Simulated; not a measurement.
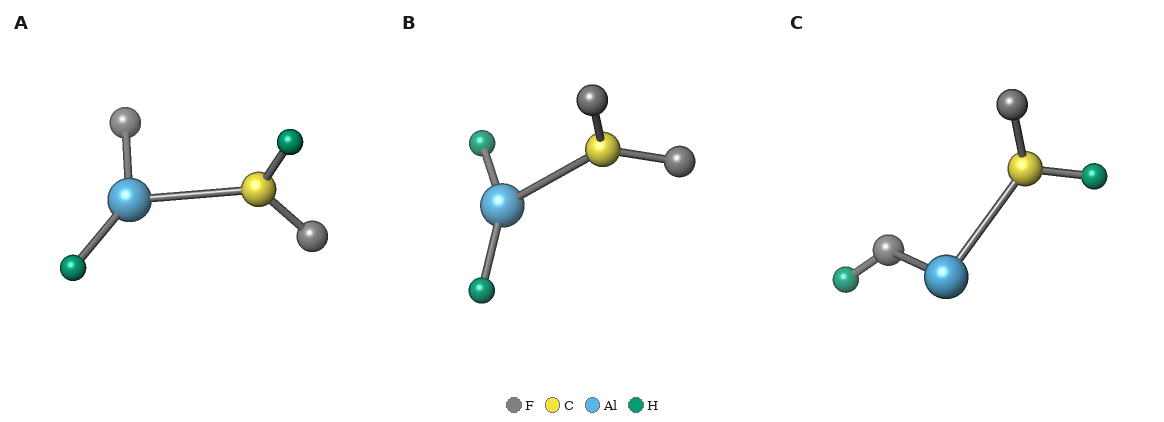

3 stationary structures of one formula. State: charge +1, singlet. Geometries: PBE0-D4/def2-TZVP. Electronic energies: RHF-CCSD(T) (frozen core)/def2-TZVPP, without zero-point energy. No frequency run is at hand to confirm each as a minimum.

Which is lowest in energy, and by how much?

A is lowest (C1); B lies 140.1 kJ/mol above it (C2v), C lies 161.5 kJ/mol above it (C1).

Cost: 3 timed runs behind this (CCSD(T)/def2-TZVPP; inputs of 6 atoms) took 24 to 30 s of wall time each, on 2 threads of Intel Xeon Platinum 8488C. The hosts were shared with other jobs. The program was a development build.
